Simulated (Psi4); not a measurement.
# CH4NO (SMILES CN[O]): UB3LYP/aug-cc-pVDZ

What is the vertical ionisation energy of CH4NO at UB3LYP/aug-cc-pVDZ? 

The results are computed with Psi4 1.11.

### Step 1. Starting point

The species is CH4NO (7 atoms), meant as a doublet with charge 0. SMILES: `CN[O]`. The coordinates come from a GFN2-xTB relaxation.

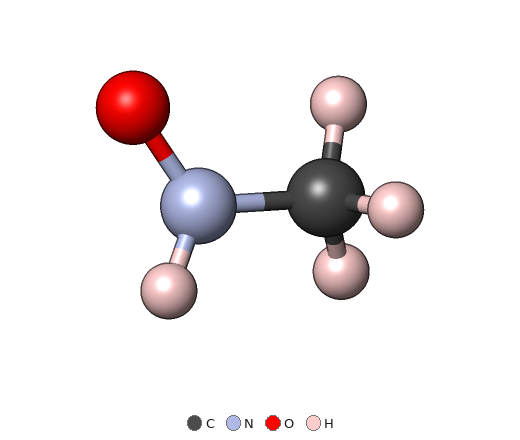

The structure, seen from a chosen angle (carbon dark grey, nitrogen light blue, oxygen red, hydrogen pink).

### Step 2. Energy and gradient at UB3LYP/aug-cc-pVDZ

Contents of calc.dat:

```
memory 1600 MB

molecule m {
  0 2
  C
  N 1 R2
  O 2 R3 1 A3
  H 1 R4 2 A4 3 D4
  H 1 R5 4 A5 2 D5
  H 1 R6 5 A6 4 D6
  H 2 R7 3 A7 1 D7

  R2 = 1.432861
  R3 = 1.274266
  A3 = 122.33132
  R4 = 1.096042
  A4 = 111.41292
  D4 = 97.35046
  R5 = 1.088566
  A5 = 108.8102
  D5 = 119.23538
  R6 = 1.091097
  A6 = 110.07167
  D6 = -118.94079
  R7 = 1.019794
  A7 = 117.60765
  D7 = 163.09491
  symmetry c1
  no_reorient
  no_com
}

set {
  basis                aug-cc-pVDZ
  reference            uks
  puream               true
  e_convergence        1e-09
  d_convergence        1e-08
  scf_type             pk
  dft_radial_points    99
  dft_spherical_points 590
  maxiter              200
}

energy_value, wavefunction = gradient("b3lyp", return_wfn=True)
oeprop(wavefunction, "MULLIKEN_CHARGES", "QUADRUPOLE", "DIPOLE")
```

Started as:

```console
$ psi4 -i calc.dat -o calc.out -n 1
```

calc.out:

```text
[...]
  Running in c1 symmetry.
[...]
  Nuclear repulsion =   76.794420630842950
[...]
  Multiplicity = 2
[...]
  Nalpha       = 13
  Nbeta        = 12
[...]
    Number of basis functions: 105
[...]
   @UKS iter   1:  -170.19012962856769   -2.60930e-01   6.60856e-03 DIIS/ADIIS
[...]
   @UKS iter  14:  -170.43382095489130   -3.66640e-12   3.87975e-09 DIIS
[...]
   @S^2 Observed:                7.546040087E-01
[...]
    Orbital Energies [Eh]
    ---------------------
    Alpha Occupied:
       1A    -19.163723     2A    -14.431757     3A    -10.230793
       4A     -1.110733     5A     -0.842051     6A     -0.684087
       7A     -0.539791     8A     -0.491644     9A     -0.482880
      10A     -0.418203    11A     -0.398926    12A     -0.279792
      13A     -0.213176
    Alpha Virtual:
      14A     -0.017254    15A      0.002024    16A      0.018329
      17A      0.030008    18A      0.056888    19A      0.064221
      20A      0.091484    21A      0.095230    22A      0.099580
      23A      0.109691    24A      0.112208    25A      0.140926
[...]
  @UKS Final Energy:  -170.43382095489130
   => Energetics <=
    Nuclear Repulsion Energy =             76.7944206308429500
    One-Electron Energy =                -383.2995837387605320
    Two-Electron Energy =                 154.1717377776325861
    DFT Exchange-Correlation Energy =     -18.1003956246062856
    Empirical Dispersion Energy =           0.0000000000000000
    VV10 Nonlocal Energy =                  0.0000000000000000
    Total Energy =                       -170.4338209548913028
[...]
  -Total Gradient:
     Atom            X                  Y                   Z
    ------   -----------------  -----------------  -----------------
       1        0.001361262648     0.001682042491     0.008728441537
       2       -0.001215480722    -0.005173135364    -0.009045116697
       3        0.000929627880     0.005199047222    -0.002541025736
       4        0.004615976617    -0.000154944558     0.002172364866
       5       -0.002492329382     0.003650929663     0.001057112707
       6       -0.003303255011    -0.003995852024     0.002609308188
       7        0.000106145044    -0.001207409514    -0.002981498218
[...]
 Multipole Moments:
 ------------------------------------------------------------------------------------
     Multipole            Electronic (a.u.)      Nuclear  (a.u.)        Total (a.u.)
 ------------------------------------------------------------------------------------
 L = 1.  Multiply by 2.5417464519 to convert [e a0] to [Debye]
 Dipole X            :          0.0916601           -0.2186927           -0.1270326
 Dipole Y            :         -1.1017390            2.1242303            1.0224913
 Dipole Z            :          2.8920240           -3.6993371           -0.8073131
 Magnitude           :                                                    1.3089615
 L = 2.  Multiply by 1.3450342976 to convert [e a0^2] to [Debye ang]
 Quadrupole XX       :        -19.7978574            5.8507595          -13.9470979
 Quadrupole XY       :          0.7667632           -1.0966437           -0.3298804
[...]
  Mulliken Charges: (a.u.)
   Center  Symbol    Alpha    Beta     Spin     Total
       1     C     2.36507  2.41507 -0.05000  1.21986
       2     N     3.57034  3.10046  0.46988  0.32920
       3     O     4.59461  4.04407  0.55053 -0.63868
       4     H     0.63812  0.59928  0.03884 -0.23740
       5     H     0.65024  0.64941  0.00083 -0.29966
       6     H     0.64569  0.63234  0.01335 -0.27803
       7     H     0.53593  0.55937 -0.02344 -0.09530
   Total alpha = 13.00000, Total beta = 12.00000, Total charge =  0.00000
    Psi4 run time: 0:00:38.73
```

Run time: 40 s. Hardware: 1 thread of AMD EPYC 9R45 (Zen 5), shared host; peak memory 0.69 GiB.

### Step 3. The singlet cation

Contents of run.py:

```python
import numpy as np
from ase.calculators.psi4 import Psi4
from ase import Atoms

a = Atoms(['C', 'N', 'O', 'H', 'H', 'H', 'H'], positions=[
    [0.325120, 0.313760, -0.429440],
    [-0.331860, -0.473290, 0.571570],
    [-1.506630, -0.939540, 0.409460],
    [0.223300, 1.385940, -0.226040],
    [-0.134590, 0.093780, -1.391340],
    [1.386710, 0.063100, -0.455700],
    [0.037950, -0.443760, 1.521490],
])
calc = Psi4(atoms=a, method='b3lyp', basis='aug-cc-pVDZ', memory='1600MB', num_threads=1, charge=1, multiplicity=1, label='calc')
calc.psi4.set_options({'puream': True, 'e_convergence': 1e-09, 'd_convergence': 1e-08, 'scf_type': 'pk', 'dft_radial_points': 99, 'dft_spherical_points': 590})
a.calc = calc

forces = a.get_forces()
print(f'energy: {a.get_potential_energy():.6f} eV')
print('forces / eV A^-1')
print(np.round(forces, 5))
```

Started as:

```console
$ python run.py
```

calc.dat:

```text
[...]
  Running in c1 symmetry.
[...]
  Nuclear repulsion =   76.794418465859195
[...]
  Multiplicity = 1
[...]
  Nalpha       = 12
  Nbeta        = 12
[...]
    Number of basis functions: 105
[...]
   @RKS iter   1:  -169.96411635193280   -3.49167e-02   5.18453e-03 DIIS/ADIIS
[...]
   @RKS iter  12:  -170.10902254451122   -1.61435e-11   5.83823e-09 DIIS
[...]
    Orbital Energies [Eh]
    ---------------------
    Doubly Occupied:
       1A    -19.541372     2A    -14.818117     3A    -10.490592
       4A     -1.449576     5A     -1.150541     6A     -0.976095
       7A     -0.843034     8A     -0.792047     9A     -0.778306
      10A     -0.673295    11A     -0.663204    12A     -0.603133
[...]
  @RKS Final Energy:  -170.10902254451122
   => Energetics <=
    Nuclear Repulsion Energy =             76.7944184658591951
    One-Electron Energy =                -375.4759166610275543
    Two-Electron Energy =                 146.3434346033373856
    DFT Exchange-Correlation Energy =     -17.7709589526802141
    Empirical Dispersion Energy =           0.0000000000000000
    VV10 Nonlocal Energy =                  0.0000000000000000
    Total Energy =                       -170.1090225445112196
[...]
 Multipole Moments:
 ------------------------------------------------------------------------------------
     Multipole            Electronic (a.u.)      Nuclear  (a.u.)        Total (a.u.)
 ------------------------------------------------------------------------------------
 L = 1.  Multiply by 2.5417464519 to convert [e a0] to [Debye]
 Dipole X            :         -2.1129959            3.3131453            1.2001495
 Dipole Y            :         -1.7430292            2.3951197            0.6520905
 Dipole Z            :          1.4855756           -1.2376387            0.2479369
 Magnitude           :                                                    1.3881835
[...]
  -Total Gradient:
     Atom            X                  Y                   Z
    ------   -----------------  -----------------  -----------------
       1       -0.002748090419     0.015824630114     0.022418098143
       2        0.112546393646     0.006442297522     0.022905415491
       3       -0.103859337734    -0.030161134978    -0.016334477414
       4        0.002420550162    -0.006092327477    -0.010598178035
       5        0.003978619908     0.000270532740     0.004354546032
       6       -0.007910598626     0.000796469726    -0.004975624888
       7       -0.004426190164     0.012918267398    -0.017770386317
[...]
```

Standard output:

```text
energy: -4628.902279 eV
forces / eV A^-1
[[ 0.14131 -0.81374 -1.15278]
 [-5.78737 -0.33128 -1.17784]
 [ 5.34066  1.55095  0.83995]
 [-0.12447  0.31328  0.54498]
 [-0.20459 -0.01391 -0.22392]
 [ 0.40678 -0.04096  0.25586]
 [ 0.2276  -0.66428  0.91379]]
```

It took 24 s on 1 thread of AMD EPYC 9R45 (Zen 5), shared host; peak memory 0.7 GiB.

### Step 4. Outcome

Level: UB3LYP/aug-cc-pVDZ.

```
                                          quantity          value
                       doublet CH4NO: total energy  -170.43382 Eh
                      doublet CH4NO: dipole moment         3.33 D
 doublet CH4NO: HOMO energy (highest over α and β)       -5.80 eV
  doublet CH4NO: LUMO energy (lowest over α and β)       -1.76 eV
                               doublet CH4NO: ⟨S²⟩          0.755
           doublet CH4NO: largest force on an atom     0.539 eV/Å
                      singlet cation: total energy  -170.10902 Eh
                       singlet cation: HOMO energy      -16.41 eV
                       singlet cation: LUMO energy      -11.88 eV
                     singlet cation: HOMO–LUMO gap        4.53 eV
          singlet cation: largest force on an atom     5.915 eV/Å
vertical ionisation energy (to the singlet cation)       8.838 eV
```

Removing an electron at fixed nuclei costs 8.84 eV (853 kJ/mol). The largest force (doublet CH4NO) is 0.54 eV/Å: the shape isn't a stationary point for this species at this level. Only the singlet of the ionised species was computed; a triplet could lie lower. Mulliken charges (doublet CH4NO) run from -0.64 on O3 to +1.22 on C1; in a basis this large or diffuse they mean little.
